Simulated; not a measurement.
# Is the response still linear at 0.5 V/Å? 1T-GeS2 bilayer, AB

The dipole of a slab grows in proportion to a weak field along its normal. Does the weak-field slope carry to a strong field?

Set-up. Plane waves with PAW datasets (the program's set soft_2), PBE-D3(BJ); atoms held at their relaxed places, 18 Å of vacuum, dipole correction, cell area 10.09 Å², 18×18 k-points, smearing 0.05 eV. Without field the slab has a gap of 0.52 eV.

```
  run  field (V/Å)  dipole (e·Å)
run 1        −0.10      −0.05345
run 2         0.00       0.00000
run 3         0.10       0.05345
run 4         0.50             ?
```

Q: Estimate the withheld value from the rows shown.

A least-squares line through the 3 rows shown has slope 0.534500 and intercept 0.000000; no row lies more than 0.00001 e·Å off it. A perfect conductor with that slope would be 180.95 × 0.53450 / 10.09 = 9.59 Å thick. At 0.50 it gives 0.534500 × 0.50 + 0.000000 = 0.26725 e·Å, beyond the rows fitted. Rounding and scatter of the rows alone allow about ±0.00002 e·Å there.

The run itself gives 0.27211 e·Å: a miss of +0.00486 e·Å. That is 1.8 % of the induced dipole, a small departure from the straight line; meanwhile the gap has gone from 0.52 eV to 0.20 eV.

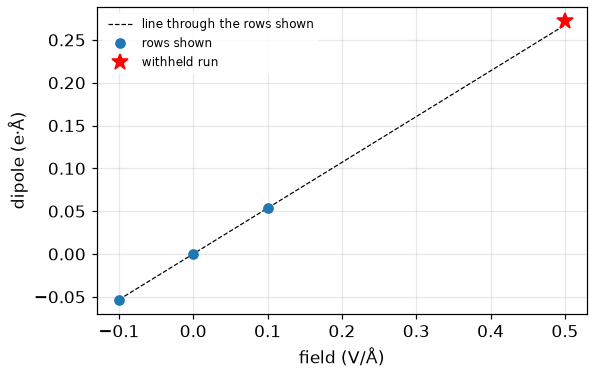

The fit and the withheld run.

**Limits.** Ions are held, so this is the electronic response. Of the series that stay linear within 1 %, this collection keeps about one in seven, and it keeps all that bend.

Measured cost of this study's runs, whether or not they are used above (GeS2, 6 atoms, cutoff 420 eV), all on 4 threads of Intel Xeon Platinum 8488C (Sapphire Rapids), shared host:

| run | level | k-mesh | runs | wall time |
| --- | --- | --- | --- | --- |
| cell relaxation | PBE-D3(BJ) | 12×12×1 | 1 | 45 s |
| SCF, bands and DOS | PBE-D3(BJ) | 18×18×1 | 2 | 21 to 22 s each |
| SCF and bands | PBE-D3(BJ) | 18×18×1 | 3 | 13 s each |
| SCF and bands | PBE, spin-orbit | 12×12×1 | 2 | 43 to 44 s each |

[Logs are printed without paths, hosts, clocks, repeated set-up lines and the standing remarks that a program may print on its own settings, such as how far it seeks lower states.]
